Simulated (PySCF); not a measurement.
## Electronic structure of C5HF2N (SMILES [N-]=[C]/C(F)=C1C=C\1F) (charge −1, doublet) in real space

Input file:

```
{"job": {"kind": "epr", "basis": "pcH-1"}, "charge": -1, "multiplicity": 2}
N      2.714149     0.909407     1.238887
C      1.963622     0.343013     0.556459
C      1.045613    -0.313010    -0.234363
F      1.566053    -1.319710    -1.064466
C     -0.277318    -0.017666    -0.283479
C     -1.336300     0.690814     0.226656
C     -1.633979    -0.198589    -0.853255
F     -2.376717    -1.414194    -0.633048
H     -1.651561     1.325929     1.021430
```

Launched as:

```sh
OMP_NUM_THREADS=1 python probes_run.py task.json out
```

Geometry: GFN2-xTB.

Level of theory: UKS B3LYP, pcH-1 on C F H N, non-relativistic, mean-field spin-orbit, GIAO in PySCF 2.14.0, density-fitted response routines.

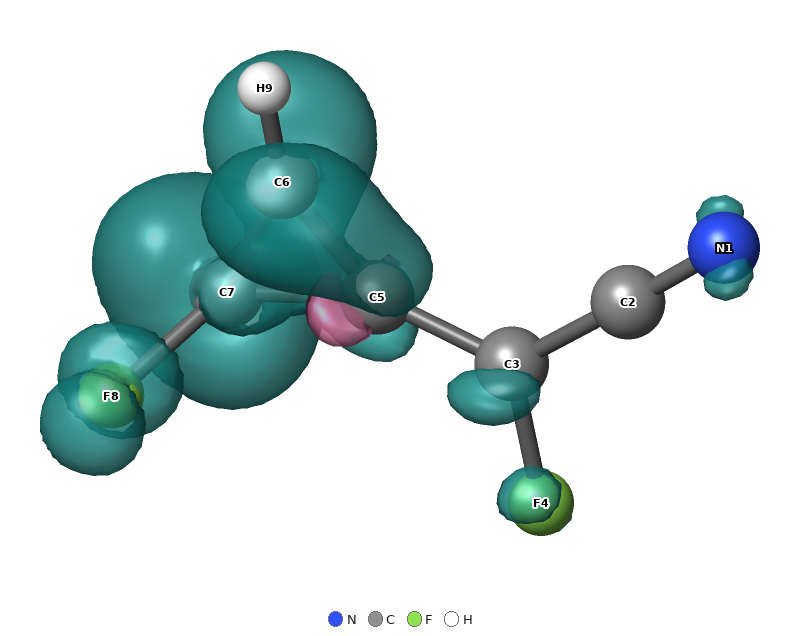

Figure 1. Isosurfaces of the spin density at +0.02 (teal) and −0.02 e/Å³ (pink), seen at a tilt.

Question: Describe the spin distribution.

Answer: The unpaired spin (1 electron) lies mostly on C7 (about 0.5), C6 (about 0.2) and F8 (about 0.1), in electrons by Hirshfeld's partition.

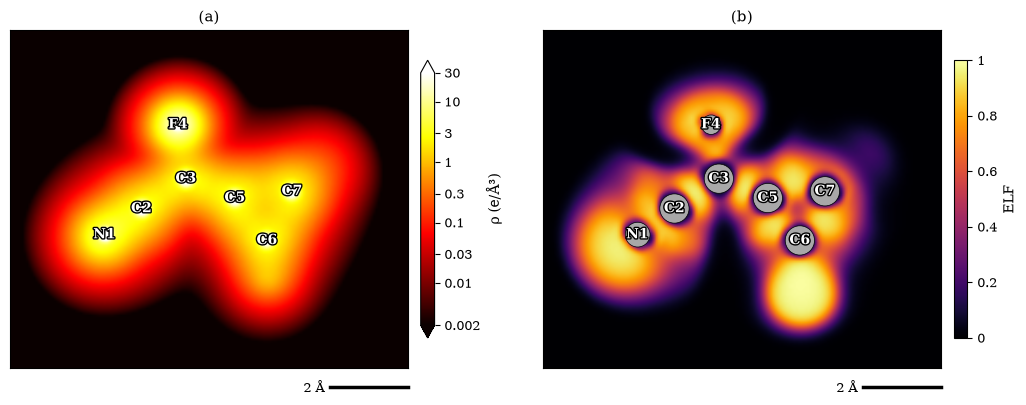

Figure 2. (a) total electron density; (b) electron localisation function on the plane of atoms C2, C3 and C5. Grey discs cover the atomic cores in the ELF map.

Question: What do the fields say about this system?

Answer:
- The section cuts through N, C and F sites.
- C–N (1.16 Å): the density is about 3.4 e/Å³ at the midpoint; the ELF peaks at about 0.85 between the atoms; a multiple bond.
- C–C (1.36 Å): ρ is about 2.2 e/Å³ halfway; the ELF peaks at about 0.95 between the atoms, as expected for localised, covalent bonding.
- C–F (1.40 Å): the density is about 1.9 e/Å³ at the midpoint, with its minimum of 1.5 e/Å³ about 0.5 Å from C; the ELF peaks at about 0.85 between the atoms, as expected for a shared but strongly polarised pair.
- C–C (1.43 Å): the density is about 1.8 e/Å³ at the midpoint; the ELF peaks at about 0.85 between the atoms, as expected for localised, covalent bonding.
- C–C (1.48 Å): ρ is about 1.6 e/Å³ halfway; the ELF peaks at about 0.80 between the atoms, as expected for localised, covalent bonding.
- The ELF also peaks beside N1 and F4, away from the bonds: non-bonding electrons, paired or unpaired.

Time and hardware: the PySCF run behind this (9 atoms in its input) took 37 s on one thread of Arm Neoverse V2, with a peak memory of 0.8 GiB. The host was shared with other jobs.
